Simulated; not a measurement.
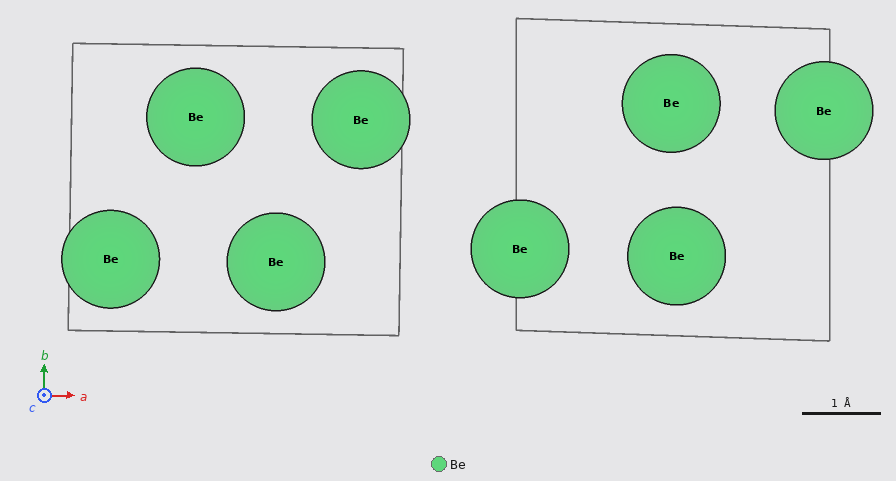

Two geometries of a free-standing layer of Be (a generated structure, set up in P1) (coarse preliminary run), drawn at one scale. One is the start of a relaxation, the other its converged end. A spheres-only model of the cell of the calculation, outlined in the plane, without the vacuum, seen along the c axis.

All numbers below come from DFT PBE, scalar-relativistic, plane waves, PAW. Set-up: plane-wave cutoff 420 eV; k-point mesh 6 × 6 × 1; occupations gaussian; smearing width 0.2 eV; no spin polarisation; cell and atoms relaxed; force threshold 0.025 eV/Å; at most 60 steps.

Q: Which of the two is the end point?

A: The left one is the relaxed one. A Be atom moves most relative to the cell and the layer's centre: 0.51 Å within the plane. In the plane the drawn cell goes a 4.035 → 4.254 Å (+5.4 %), b 4.011 → 3.692 Å (−8.0 %). Among the contacts that change: Be–Be 2.892 → 2.130 Å, Be–Be 2.860 → 2.130 Å, Be–Be 2.698 → 2.130 Å, Be–Be 2.665 → 2.130 Å. Bond angles that change, for instance: Be–Be–Be 175.7° → 120.1°, Be–Be–Be 171.7° → 120.1°, Be–Be–Be 90.7° → 60.1°. Over 6 accepted moves (7 points after the start) the energy falls by 1.420 eV per cell of the calculation. Largest force component: 1 eV/Å at the start, 0.0037 eV/Å at the end. At 1 point the geometry stayed and the basis and grid were re-selected for the new cell (energy shift of less than 0.05 meV per cell of the calculation at most each time). The run took 79 s on 1 thread of Intel(R) Xeon(R) Processor @ 2.70GHz, with other jobs on the host, peak memory 0.48 GiB.
